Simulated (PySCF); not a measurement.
## Electronic structure of C$_{6}$H$_{7}$O$_{3}$ (doublet) in real space

The calculation's input:

```
{"job": {"kind": "epr", "basis": "pcH-1"}, "charge": 0, "multiplicity": 2}
O      2.979780     0.981278    -0.174359
C      2.841650    -0.199794    -0.364065
O      1.693632    -0.882998    -0.397765
C      0.477194    -0.322765    -0.279552
C     -0.736074    -1.188285    -0.161788
C     -1.774242    -0.310643     0.566617
C     -1.280125     1.110207     0.366610
O     -0.991821     1.447765    -0.950676
C      0.113746     1.082645    -0.137255
H      3.662039    -0.911264    -0.533635
H     -0.516126    -2.114168     0.370995
H     -1.104096    -1.462329    -1.156844
H     -2.776887    -0.444531     0.163331
H     -1.794297    -0.534034     1.633456
H     -1.651389     1.905664     1.000900
H      0.849418     1.852196     0.042619
```

Run with:

```sh
OMP_NUM_THREADS=1 python probes_run.py task.json out
```

Geometry: GFN2-xTB.

Level of theory: UKS B3LYP, pcH-1 on C H O, non-relativistic, mean-field spin-orbit, GIAO in PySCF.

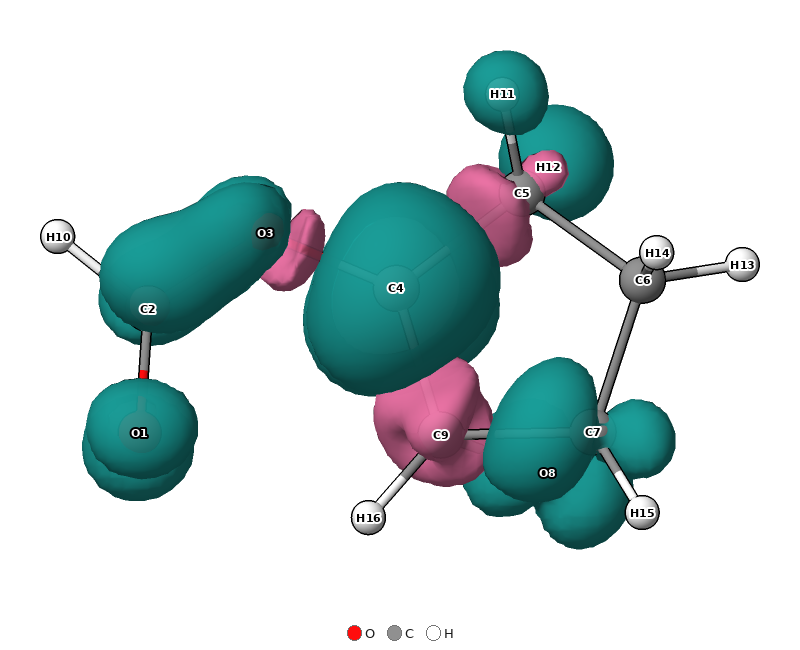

Figure 1. Isosurfaces of the spin density (α minus β) at +0.015 (teal) and −0.015 e/Å³ (pink), seen across its widest extent.

**Where is the unpaired spin?**

The unpaired spin (1 electron) lies mostly on C4 (about 0.5), O8 (about 0.1) and O3 (about 0.1), in electrons by Hirshfeld's partition.

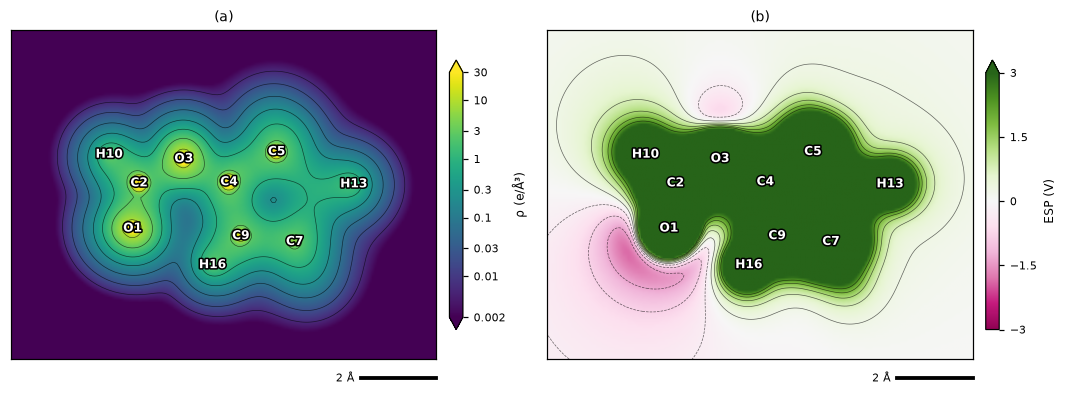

Figure 2. (a) electron density; (b) electrostatic potential on the plane of atoms O3, C2 and H10.

**Read the bonding off the picture.**

Atoms in the plane: O, C and H.
C–O (1.20 Å): ρ is about 3.3 e/Å³ halfway.
C–C (1.46 Å): ρ is about 1.9 e/Å³ halfway.
C–H (1.08 Å): the density is about 2.1 e/Å³ at the midpoint.
C–O (1.34 Å): ρ at the midpoint is about 2.4 e/Å³.
C–C (1.49 Å): ρ at the midpoint is about 1.7 e/Å³.
Outside the dense part of the molecule the potential is most negative (−1.9 V) near O1.

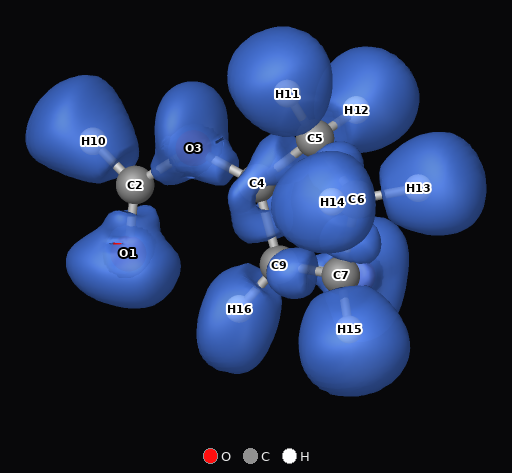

Figure 3. Isosurface of the ELF at 0.75 (blue), seen at a tilt. Only the valence region is drawn (cores and ρ < 0.01 e/Å³ removed).

**What do the ELF domains correspond to?**

The ELF exceeds this value in three regions between bonded C–C atoms (shared pairs), seven regions around hydrogen nuclei, one region on C in which the atom's valence shell and bonds are merged and three regions on O in which the atom's valence shell and bonds are merged. Along the contacts the grid gives the following. C–O (1.20 Å): the ELF peaks at about 0.85 between the atoms (a multiple bond). C–C (1.46 Å): the ELF peaks at about 0.95 between the atoms: localised, covalent bonding.

Time and hardware: the PySCF run behind this (16 atoms in its input) took 1.7 min (wall time) on one thread of Arm Neoverse V1, with a peak memory of 0.95 GiB. The host was shared with other jobs, which can slow a run.
